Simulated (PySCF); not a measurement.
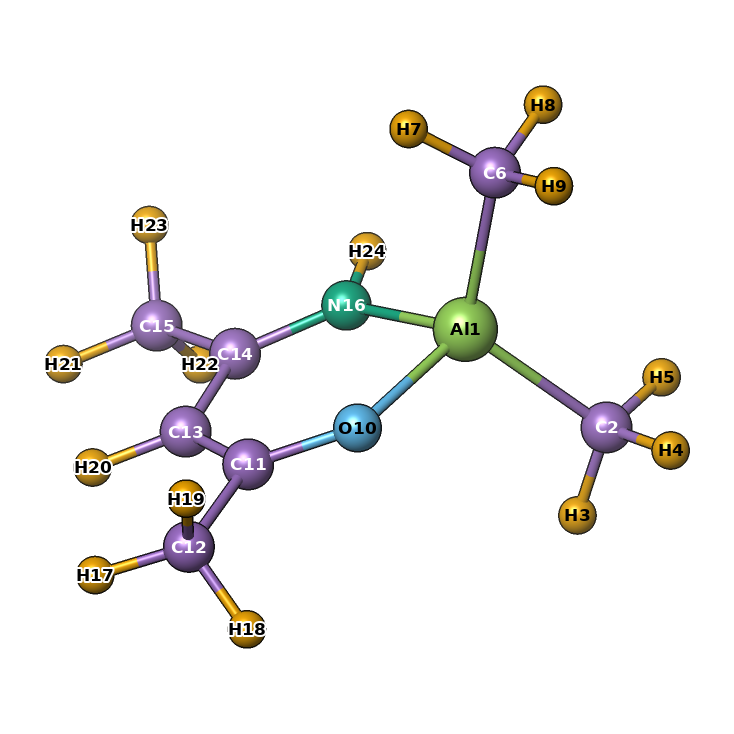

Computed geometry: PBE0-D3(BJ)/def2-SVP optimisation. No frequency run is at hand to confirm it as a minimum. Level of theory: delta-SCF UKS SCAN, pcX-2 on the ionised atom (unc-x2c-TZVPall on a metal), pcseg-1 elsewhere, spin-free X2C (PySCF 2.14.0).

Give the core-electron binding energies (to vacuum; p and d levels without spin–orbit splitting) of Al1 1s, Al1 2p, C2 1s, O10 1s, C11 1s, C12 1s, C13 1s, C14 1s, C15 1s, N16 1s.

```json
{"atom": "Al1", "level": "1s", "binding energy (eV)": "1565.2"}
{"atom": "Al1", "level": "2p", "binding energy (eV)": "78.8"}
{"atom": "C2", "level": "1s", "binding energy (eV)": "288.7"}
{"atom": "O10", "level": "1s", "binding energy (eV)": "537.5"}
{"atom": "C11", "level": "1s", "binding energy (eV)": "292.4"}
{"atom": "C12", "level": "1s", "binding energy (eV)": "290.9"}
{"atom": "C13", "level": "1s", "binding energy (eV)": "289.9"}
{"atom": "C14", "level": "1s", "binding energy (eV)": "292.2"}
{"atom": "C15", "level": "1s", "binding energy (eV)": "291.3"}
{"atom": "N16", "level": "1s", "binding energy (eV)": "404.5"}
```

Cost: the PySCF run behind this (24 atoms in its input) took 3.1 min of wall time on 2 threads of Intel Xeon Platinum 8375C, with a peak memory of 1.3 GiB. The host was shared, so the time is rough.
